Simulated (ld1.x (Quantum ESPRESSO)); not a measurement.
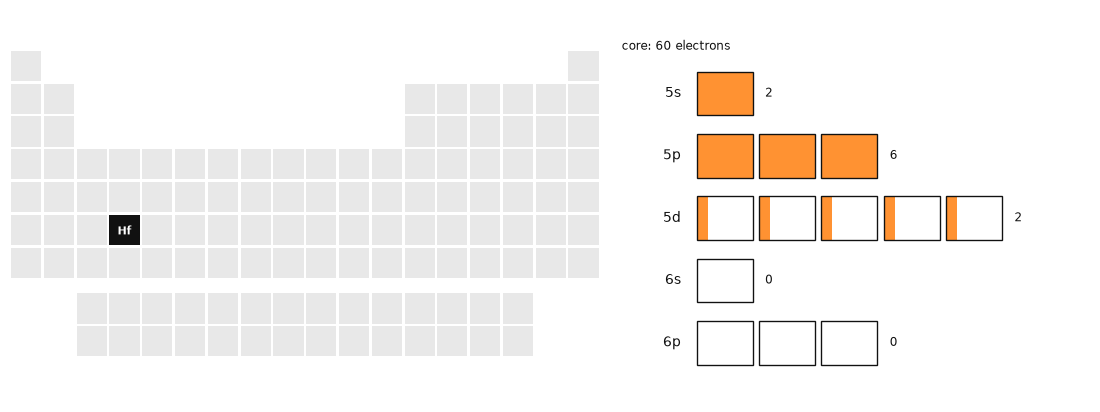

Left, the place of hafnium in the periodic table; right, the valence shells of the reference configuration: a box for each of the 2l + 1 orbitals, shaded by the share of the shell that is filled, with the electron count at the right.

**Run report: Hf, pseudopotential generation (part 1 of 2)**

- system: hafnium (Hf, Z = 72), core [Kr] 4d10 4f14, reference valence 5s2 5p6 5d2 6s0 6p0 (an ion of charge +2), valence charge 12.
- method: PAW potential, LDA (PZ), scalar-relativistic, made with ld1.x (Quantum ESPRESSO) 7.5

### The input
```
 &input
   title='Hf', zed=72., rel=1, dft='PZ', iswitch=3,
   config='[Xe] 4f14 5d2 6s0 6p0',
   nld=3, rlderiv=2.90, eminld=-8.0, emaxld=5.0, deld=0.04
 /
 &inputp
   pseudotype=3, lpaw=.true., tm=.true., lloc=-1, rcloc=2.05,
   nlcc=.true., rcore=1.30,
   which_augfun='BESSEL', rmatch_augfun=1.65,
   file_pseudopw='Hf.UPF', file_wfcaegen='ae.wfc', file_wfcncgen='nc.wfc', file_beta='beta', file_chi='chi', file_wfcusgen='us.wfc'
 /
6
5S  1  0   2.00   0.00  1.55  2.05  0.0
6S  2  0   0.00   0.00  1.55  2.05  0.0
5P  2  1   6.00   0.00  2.25  2.40  0.0
6P  3  1   0.00   0.00  2.25  2.40  0.0
5D  3  2   2.00   0.00  2.25  2.65  0.0
5D  3  2   0.00   0.20  2.25  2.65  0.0
 &test
   configts(1)='5s2 5p6 5d2 6s0 6p0'
 /
```

### Input of the test run
```
 &input
   title='Hf', zed=72., rel=1, dft='PZ', iswitch=2,
   config='[Xe] 4f14 5d2 6s0 6p0'
 /
 &test
   file_pseudo='Hf.UPF', nconf=10,
   configts(1)='5s2 5p6 5d2 6s0 6p0',
   configts(2)='5s2 5p6 5d2 6s2 6p0',
   configts(3)='5s2 5p6 5d2 6s1 6p0',
   configts(4)='5s2 5p6 5d1 6s0 6p0',
   configts(5)='5s2 5p6 5d2 6s0 6p2',
   configts(6)='5s2 5p6 5d2 6s1 6p1',
   configts(7)='5s1 5p6 5d2 6s2 6p0',
   configts(8)='5s2 5p6 5d2 6s0 6p1',
   configts(9)='5s2 5p6 5d2 6s0 6p0', lsdts(9)=1,
   configts(10)='5s2 5p6 5d2 6s2 6p0', lsdts(10)=1
 /
```

Command:
```bash
ld1.x < Hf.in > Hf.out
```

### The program's output
```
     Program LD1 v.7.5
     --------------------------- All-electron run ----------------------------

     Hf
     scalar relativistic calculation

     atomic number is 72.00
     dft =PZ   lsd =0 sic =0 latt =0  beta=0.20 tr2=1.0E-14
     Exchange-correlation= PZ
                           (   1   1   0   0   0   0   0)
     mesh =1271 r(mesh) =  99.31870 a.u. xmin = -7.00 dx = 0.01250
     1 Ry =  13.60569312 eV, c = 137.03599908

     n l     nl                  e(Ry)          e(Ha)          e(eV)
     1 0     1S 1( 2.00)     -4795.6068     -2397.8034    -65247.5547
     2 0     2S 1( 2.00)      -821.1521      -410.5760    -11172.3430
     2 1     2P 1( 6.00)      -721.4299      -360.7149     -9815.5537
     3 0     3S 1( 2.00)      -187.9254       -93.9627     -2556.8549
     3 1     3P 1( 6.00)      -158.1389       -79.0694     -2151.5887
     4 0     4S 1( 2.00)       -38.7057       -19.3528      -526.6173
     4 1     4P 1( 6.00)       -28.9291       -14.4645      -393.6004
     3 2     3D 1(10.00)      -122.8242       -61.4121     -1671.1080
     5 0     5S 1( 2.00)        -6.0551        -3.0276       -82.3842
     5 1     5P 1( 6.00)        -3.7403        -1.8702       -50.8900
     4 2     4D 1(10.00)       -16.2952        -8.1476      -221.7078
     4 3     4F 1(14.00)        -2.3713        -1.1856       -32.2629
     5 2     5D 1( 2.00)        -1.2507        -0.6254       -17.0170
     6 0     6S 1( 0.00)        -1.3083        -0.6541       -17.8000
     6 1     6P 1( 0.00)        -0.8913        -0.4457       -12.1271

     final scf error:  7.1E-15 reached in  35 iterations

     Etot =  -30136.740928 Ry,  -15068.370464 Ha, -410031.248793 eV

     Ekin =   33016.710228 Ry,   16508.355114 Ha,  449215.227293 eV
     Encl =  -74289.794317 Ry,  -37144.897158 Ha,-1010764.143643 eV
     Eh   =   11732.753166 Ry,    5866.376583 Ha,  159632.239067 eV
     Exc  =    -596.410006 Ry,    -298.205003 Ha,   -8114.571511 eV

     normalization and overlap integrals

     s(1S/1S) =  1.000000  <r> =   0.0190  <r2> =    0.0005  r(max) =   0.0120
     s(2S/2S) =  1.000000  <r> =   0.0804  <r2> =    0.0076  r(max) =   0.0679
     s(2P/2P) =  1.000000  <r> =   0.0717  <r2> =    0.0063  r(max) =   0.0556
     s(3S/3S) =  1.000000  <r> =   0.2088  <r2> =    0.0499  r(max) =   0.1917
     s(3P/3P) =  1.000000  <r> =   0.2087  <r2> =    0.0505  r(max) =   0.1893
     s(4S/4S) =  1.000000  <r> =   0.4685  <r2> =    0.2479  r(max) =   0.4375
     s(4P/4P) =  1.000000  <r> =   0.4979  <r2> =    0.2822  r(max) =   0.4599
     s(3D/3D) =  1.000000  <r> =   0.1890  <r2> =    0.0419  r(max) =   0.1550
     s(5S/5S) =  1.000000  <r> =   1.1340  <r2> =    1.4474  r(max) =   1.0109
     s(5P/5P) =  1.000000  <r> =   1.3384  <r2> =    2.0355  r(max) =   1.1599
     s(4D/4D) =  1.000000  <r> =   0.5354  <r2> =    0.3327  r(max) =   0.4716
     s(4F/4F) =  1.000000  <r> =   0.6762  <r2> =    0.5921  r(max) =   0.4542
     s(5D/5D) =  1.000000  <r> =   2.1085  <r2> =    5.2310  r(max) =   1.6460
     s(6S/6S) =  1.000000  <r> =   2.9673  <r2> =    9.8514  r(max) =   2.6468
     s(6P/6P) =  1.000000  <r> =   3.6969  <r2> =   15.3184  r(max) =   3.3146

     ------------------------ End of All-electron run ------------------------

     --------------------- Generating PAW atomic setup --------------------

      Generating local potential from pseudized AE potential:
      Matching radius rcloc =   2.0500

      Local pseudo, rcloc= 2.061 Estimated cut-off energy=     5.51 Ry

      Computing core charge for nlcc:

       r > 1.31 : true rho core
       r < 1.31 : rho core = a sin(br)/r    a=   4.58  b=   2.03

      Integrated core pseudo-charge :   4.03
      Wfc-us  5S rcutus= 2.061  Estimated cut-off energy=    13.40 Ry
      Wfc-us  6S rcutus= 2.061  Estimated cut-off energy=    27.47 Ry
      Wfc-us  5P rcutus= 2.395  Estimated cut-off energy=    15.23 Ry
      Wfc-us  6P rcutus= 2.395  Estimated cut-off energy=    28.78 Ry
      Wfc-us  5D rcutus= 2.647  Estimated cut-off energy=    16.64 Ry
      Wfc-us  5D rcutus= 2.647  Estimated cut-off energy=    29.32 Ry

     Required augmentation: BESSEL   radius:    1.650000
     Suggested rho cutoff for augmentation:  35.74 Ry

     Estimated PAW energy = -675.950287 Ryd

     The PAW screened D coefficients
     1.49957     3.27130     0.00000     0.00000     0.00000     0.00000
     3.27130     2.25705     0.00000     0.00000     0.00000     0.00000
     0.00000     0.00000    -1.67558     0.98488     0.00000     0.00000
     0.00000     0.00000     0.98488     0.57374     0.00000     0.00000
     0.00000     0.00000     0.00000     0.00000    -0.38194     0.01501
     0.00000     0.00000     0.00000     0.00000     0.01501    -0.29264

     The PAW descreened D coefficients (US)
     1.11357    -0.05021     0.00000     0.00000     0.00000     0.00000
    -0.05021    -1.06288     0.00000     0.00000     0.00000     0.00000
     0.00000     0.00000     2.45900    -1.45368     0.00000     0.00000
     0.00000     0.00000    -1.45368    -3.68796     0.00000     0.00000
     0.00000     0.00000     0.00000     0.00000     1.65449    -0.16257
     0.00000     0.00000     0.00000     0.00000    -0.16257    -2.31359

     ------------------- End of pseudopotential generation -------------------

     --------------------------- All-electron run ----------------------------

     Hf
     scalar relativistic calculation

     atomic number is 72.00
     dft = SLA  PZ   NOGX NOGC   lsd =0 sic =0 latt =0  beta=0.20 tr2=1.0E-14
     Exchange-correlation=  SLA  PZ   NOGX NOGC
                           (   1   1   0   0   0   0   0)
     mesh =1271 r(mesh) =  99.31870 a.u. xmin = -7.00 dx = 0.01250
     1 Ry =  13.60569312 eV, c = 137.03599908

     n l     nl                  e(Ry)          e(Ha)          e(eV)
     1 0     1S 1( 2.00)     -4795.6068     -2397.8034    -65247.5547
     2 0     2S 1( 2.00)      -821.1521      -410.5760    -11172.3430
     2 1     2P 1( 6.00)      -721.4299      -360.7149     -9815.5537
     3 0     3S 1( 2.00)      -187.9254       -93.9627     -2556.8549
     3 1     3P 1( 6.00)      -158.1389       -79.0694     -2151.5887
     4 0     4S 1( 2.00)       -38.7057       -19.3528      -526.6173
     4 1     4P 1( 6.00)       -28.9291       -14.4645      -393.6004
     3 2     3D 1(10.00)      -122.8242       -61.4121     -1671.1080
     5 0     5S 1( 2.00)        -6.0551        -3.0276       -82.3842
     5 1     5P 1( 6.00)        -3.7403        -1.8702       -50.8900
     4 2     4D 1(10.00)       -16.2952        -8.1476      -221.7078
     4 3     4F 1(14.00)        -2.3713        -1.1856       -32.2629
     5 2     5D 1( 2.00)        -1.2507        -0.6254       -17.0170
     6 0     6S 1( 0.00)        -1.3083        -0.6541       -17.8000
     6 1     6P 1( 0.00)        -0.8913        -0.4457       -12.1271

     final scf error:  7.1E-15 reached in  35 iterations

     Etot =  -30136.740928 Ry,  -15068.370464 Ha, -410031.248793 eV

     Ekin =   33016.710228 Ry,   16508.355114 Ha,  449215.227293 eV
     Encl =  -74289.794317 Ry,  -37144.897158 Ha,-1010764.143643 eV
     Eh   =   11732.753166 Ry,    5866.376583 Ha,  159632.239067 eV
     Exc  =    -596.410006 Ry,    -298.205003 Ha,   -8114.571511 eV

     normalization and overlap integrals

     s(1S/1S) =  1.000000  <r> =   0.0190  <r2> =    0.0005  r(max) =   0.0120
     s(2S/2S) =  1.000000  <r> =   0.0804  <r2> =    0.0076  r(max) =   0.0679
     s(2P/2P) =  1.000000  <r> =   0.0717  <r2> =    0.0063  r(max) =   0.0556
     s(3S/3S) =  1.000000  <r> =   0.2088  <r2> =    0.0499  r(max) =   0.1917
     s(3P/3P) =  1.000000  <r> =   0.2087  <r2> =    0.0505  r(max) =   0.1893
     s(4S/4S) =  1.000000  <r> =   0.4685  <r2> =    0.2479  r(max) =   0.4375
     s(4P/4P) =  1.000000  <r> =   0.4979  <r2> =    0.2822  r(max) =   0.4599
     s(3D/3D) =  1.000000  <r> =   0.1890  <r2> =    0.0419  r(max) =   0.1550
     s(5S/5S) =  1.000000  <r> =   1.1340  <r2> =    1.4474  r(max) =   1.0109
     s(5P/5P) =  1.000000  <r> =   1.3384  <r2> =    2.0355  r(max) =   1.1599
     s(4D/4D) =  1.000000  <r> =   0.5354  <r2> =    0.3327  r(max) =   0.4716
     s(4F/4F) =  1.000000  <r> =   0.6762  <r2> =    0.5921  r(max) =   0.4542
     s(5D/5D) =  1.000000  <r> =   2.1085  <r2> =    5.2310  r(max) =   1.6460
     s(6S/6S) =  1.000000  <r> =   2.9673  <r2> =    9.8514  r(max) =   2.6468
     s(6P/6P) =  1.000000  <r> =   3.6969  <r2> =   15.3184  r(max) =   3.3146

     ------------------------ End of All-electron run ------------------------

     Computing logarithmic derivative in   2.90695
     Computing logarithmic derivative in   2.90695
     Computing the partial wave expansion
     R is outside the sphere for l=    0 j= 0.00
     R is outside the sphere for l=    0 j= 0.00
     R is outside the sphere for l=    1 j= 0.00
     R is outside the sphere for l=    1 j= 0.00
     R is outside the sphere for l=    2 j= 0.00
     R is outside the sphere for l=    2 j= 0.00

     ---------------------- Testing the pseudopotential ----------------------

     Hf
     scalar relativistic calculation

     atomic number is 72.00   valence charge is 12.00
     dft = SLA  PZ   NOGX NOGC   lsd =0 sic =0 latt =0  beta=0.20 tr2=1.0E-14
     mesh =1271 r(mesh) =  99.31870 xmin = -7.00 dx = 0.01250

     n l     nl             e AE (Ry)        e PS (Ry)    De AE-PS (Ry)
     1 0     5S   1( 2.00)       -6.05513       -6.05512       -0.00000
     2 1     5P   1( 6.00)       -3.74035       -3.74035       -0.00000
     3 2     5D   1( 2.00)       -1.25073       -1.25073        0.00000
     2 0     6S   1( 0.00)       -1.30828       -1.30828        0.00000
     3 1     6P   1( 0.00)       -0.89133       -0.89133       -0.00000

     eps = 2.0E-15  iter =  3

     Etot =  -30136.740928 Ry,  -15068.370464 Ha, -410031.248793 eV
     Etotps =  -675.950283 Ry,    -337.975142 Ha,   -9196.772119 eV

     Ekin =     198.784542 Ry,      99.392271 Ha,    2704.601477 eV
     Encl =    -341.350860 Ry,    -170.675430 Ha,   -4644.315049 eV
     Ehrt =      63.026042 Ry,      31.513021 Ha,     857.512991 eV
     Ecxc =    -596.410008 Ry,    -298.205004 Ha,   -8114.571538 eV
     (Ecc =      -4.277076 Ry,      -2.138538 Ha,     -58.192582 eV)

     ---------------------- End of pseudopotential test ----------------------
```

### Output of the test run (extracts)
```
     ---------------------- Testing the pseudopotential ----------------------

     Hf
     scalar relativistic calculation

     atomic number is 72.00   valence charge is 12.00
     dft =SLA  PZ   NOGX NOGC   lsd =0 sic =0 latt =0  beta=0.20 tr2=1.0E-14
     mesh =1271 r(mesh) =  99.31870 xmin = -7.00 dx = 0.01250

     n l     nl             e AE (Ry)        e PS (Ry)    De AE-PS (Ry)
     1 0     5S   1( 2.00)       -6.05513       -6.05512       -0.00000
     2 1     5P   1( 6.00)       -3.74035       -3.74035       -0.00000
     3 2     5D   1( 2.00)       -1.25073       -1.25073        0.00000
     2 0     6S   1( 0.00)       -1.30828       -1.30828        0.00000
     3 1     6P   1( 0.00)       -0.89133       -0.89133       -0.00000

     eps = 2.0E-15  iter =  3

     Etot =  -30136.740928 Ry,  -15068.370464 Ha, -410031.248794 eV
     Etotps =  -675.950283 Ry,    -337.975142 Ha,   -9196.772119 eV

     Ekin =     198.784542 Ry,      99.392271 Ha,    2704.601477 eV
     Encl =    -341.350860 Ry,    -170.675430 Ha,   -4644.315049 eV
     Ehrt =      63.026042 Ry,      31.513021 Ha,     857.512991 eV
     Ecxc =    -596.410008 Ry,    -298.205004 Ha,   -8114.571538 eV
     (Ecc =      -4.277076 Ry,      -2.138538 Ha,     -58.192582 eV)

     ---------------------- End of pseudopotential test ----------------------

     ---------------------- Testing the pseudopotential ----------------------

     Hf
     scalar relativistic calculation

     atomic number is 72.00   valence charge is 12.00
     dft =SLA  PZ   NOGX NOGC   lsd =0 sic =0 latt =0  beta=0.20 tr2=1.0E-14
     mesh =1271 r(mesh) =  99.31870 xmin = -7.00 dx = 0.01250

     n l     nl             e AE (Ry)        e PS (Ry)    De AE-PS (Ry)
     1 0     5S   1( 2.00)       -4.93676       -4.94151        0.00475
     2 1     5P   1( 6.00)       -2.62460       -2.62766        0.00306
     3 2     5D   1( 2.00)       -0.21114       -0.21169        0.00055
     2 0     6S   1( 2.00)       -0.38723       -0.38679       -0.00044
     3 1     6P   1( 0.00)       -0.10797       -0.09186       -0.01611  !

     eps = 9.8E-15  iter = 28

     Etot =  -30138.409397 Ry,  -15069.204699 Ha, -410053.949474 eV
     Etotps =  -677.618364 Ry,    -338.809182 Ha,   -9219.467511 eV
     dEtot_ae =      -1.668469 Ry
     dEtot_ps =      -1.668081 Ry,   Delta E=      -0.000389 Ry

     Ekin =     199.152890 Ry,      99.576445 Ha,    2709.613112 eV
     Encl =    -354.782709 Ry,    -177.391354 Ha,   -4827.064660 eV
     Ehrt =      75.112148 Ry,      37.556074 Ha,    1021.952839 eV
     Ecxc =    -597.100694 Ry,    -298.550347 Ha,   -8123.968802 eV
     (Ecc =      -4.277076 Ry,      -2.138538 Ha,     -58.192582 eV)

     ---------------------- End of pseudopotential test ----------------------

     ---------------------- Testing the pseudopotential ----------------------

     Hf
     scalar relativistic calculation

     atomic number is 72.00   valence charge is 12.00
     dft =SLA  PZ   NOGX NOGC   lsd =0 sic =0 latt =0  beta=0.20 tr2=1.0E-14
     mesh =1271 r(mesh) =  99.31870 xmin = -7.00 dx = 0.01250

     n l     nl             e AE (Ry)        e PS (Ry)    De AE-PS (Ry)
     1 0     5S   1( 2.00)       -5.45345       -5.45514        0.00170
     2 1     5P   1( 6.00)       -3.14122       -3.14225        0.00103
     3 2     5D   1( 2.00)       -0.69706       -0.69708        0.00002
     2 0     6S   1( 1.00)       -0.82771       -0.82713       -0.00058
     3 1     6P   1( 0.00)       -0.47939       -0.45572       -0.02367  !

     eps = 4.2E-15  iter = 20

     Etot =  -30137.806834 Ry,  -15068.903417 Ha, -410045.751188 eV
     Etotps =  -677.016117 Ry,    -338.508059 Ha,   -9211.273528 eV
     dEtot_ae =      -1.065906 Ry
     dEtot_ps =      -1.065834 Ry,   Delta E=      -0.000072 Ry

     Ekin =     199.123011 Ry,      99.561505 Ha,    2709.206578 eV
     Encl =    -348.635843 Ry,    -174.317922 Ha,   -4743.432294 eV
     Ehrt =      69.268907 Ry,      34.634453 Ha,     942.451487 eV
     Ecxc =    -596.772191 Ry,    -298.386096 Ha,   -8119.499299 eV
     (Ecc =      -4.277076 Ry,      -2.138538 Ha,     -58.192582 eV)

     ---------------------- End of pseudopotential test ----------------------

     ---------------------- Testing the pseudopotential ----------------------

     Hf
     scalar relativistic calculation

     atomic number is 72.00   valence charge is 12.00
     dft =SLA  PZ   NOGX NOGC   lsd =0 sic =0 latt =0  beta=0.20 tr2=1.0E-14
     mesh =1271 r(mesh) =  99.31870 xmin = -7.00 dx = 0.01250

     n l     nl             e AE (Ry)        e PS (Ry)    De AE-PS (Ry)
     1 0     5S   1( 2.00)       -6.95108       -6.97243        0.02135  !
     2 1     5P   1( 6.00)       -4.61533       -4.63139        0.01607  !
     3 2     5D   1( 1.00)       -2.01572       -2.02330        0.00758  !
     2 0     6S   1( 0.00)       -1.91984       -1.92186        0.00202
     3 1     6P   1( 0.00)       -1.41460       -1.48514        0.07055  !

     eps = 6.2E-15  iter = 23

     Etot =  -30135.116480 Ry,  -15067.558240 Ha, -410009.147058 eV
     Etotps =  -674.322599 Ry,    -337.161299 Ha,   -9174.626344 eV
     dEtot_ae =       1.624448 Ry
     dEtot_ps =       1.627684 Ry,   Delta E=      -0.003237 Ry

     Ekin =     195.125051 Ry,      97.562526 Ha,    2654.811565 eV
     Encl =    -328.388697 Ry,    -164.194349 Ha,   -4467.955842 eV
     Ehrt =      54.495817 Ry,      27.247909 Ha,     741.453369 eV
     Ecxc =    -595.554770 Ry,    -297.777385 Ha,   -8102.935436 eV
     (Ecc =      -4.277076 Ry,      -2.138538 Ha,     -58.192582 eV)

     ---------------------- End of pseudopotential test ----------------------

     ---------------------- Testing the pseudopotential ----------------------

     Hf
     scalar relativistic calculation

     atomic number is 72.00   valence charge is 12.00
     dft =SLA  PZ   NOGX NOGC   lsd =0 sic =0 latt =0  beta=0.20 tr2=1.0E-14
     mesh =1271 r(mesh) =  99.31870 xmin = -7.00 dx = 0.01250

     n l     nl             e AE (Ry)        e PS (Ry)    De AE-PS (Ry)
     1 0     5S   1( 2.00)       -5.14689       -5.51408        0.36719  !
     2 1     5P   1( 6.00)       -2.83296       -3.20465        0.37170  !
     3 2     5D   1( 2.00)       -0.38134       -0.73688        0.35555  !
     2 0     6S   1( 0.00)       -0.51402       -0.66823        0.15421  !
     3 1     6P   1( 2.00)       -0.19912       -0.11428       -0.08484  !

     eps = 9.8E-15  iter = 40

     Etot =  -30137.815903 Ry,  -15068.907951 Ha, -410045.874569 eV
     Etotps =  -676.502556 Ry,    -338.251278 Ha,   -9204.286176 eV
     dEtot_ae =      -1.074975 Ry
     dEtot_ps =      -0.552273 Ry,   Delta E=      -0.522702 Ry

     Ekin =     198.386084 Ry,      99.193042 Ha,    2699.180173 eV
     Encl =    -346.941891 Ry,    -173.470946 Ha,   -4720.384901 eV
     Ehrt =      68.770044 Ry,      34.385022 Ha,     935.664109 eV
     Ecxc =    -596.716792 Ry,    -298.358396 Ha,   -8118.745556 eV
     (Ecc =      -4.277076 Ry,      -2.138538 Ha,     -58.192582 eV)

     ---------------------- End of pseudopotential test ----------------------

     ---------------------- Testing the pseudopotential ----------------------

     Hf
     scalar relativistic calculation

     atomic number is 72.00   valence charge is 12.00
     dft =SLA  PZ   NOGX NOGC   lsd =0 sic =0 latt =0  beta=0.20 tr2=1.0E-14
     mesh =1271 r(mesh) =  99.31870 xmin = -7.00 dx = 0.01250

     n l     nl             e AE (Ry)        e PS (Ry)    De AE-PS (Ry)
     1 0     5S   1( 2.00)       -5.04594       -5.05192        0.00598  !
     2 1     5P   1( 6.00)       -2.73311       -2.73978        0.00667  !
     3 2     5D   1( 2.00)       -0.30062       -0.30832        0.00769  !
     2 0     6S   1( 1.00)       -0.45556       -0.46156        0.00600  !
     3 1     6P   1( 1.00)       -0.15873       -0.14953       -0.00920  !

     eps = 6.9E-15  iter = 31

     Etot =  -30138.121811 Ry,  -15069.060906 Ha, -410050.036665 eV
     Etotps =  -677.315185 Ry,    -338.657592 Ha,   -9215.342550 eV
     dEtot_ae =      -1.380883 Ry
     dEtot_ps =      -1.364901 Ry,   Delta E=      -0.015982 Ry

     Ekin =     198.182095 Ry,      99.091047 Ha,    2696.404765 eV
     Encl =    -352.374967 Ry,    -176.187484 Ha,   -4794.305670 eV
     Ehrt =      73.856345 Ry,      36.928172 Ha,    1004.866759 eV
     Ecxc =    -596.978657 Ry,    -298.489328 Ha,   -8122.308404 eV
     (Ecc =      -4.277076 Ry,      -2.138538 Ha,     -58.192582 eV)

     ---------------------- End of pseudopotential test ----------------------
```

(Continued in part 2.) Outcome of the run: generated, but the overlap operator is not positive, so unusable.

Cost: the run behind this took 5.2 s of wall time on one thread (processor not recorded).
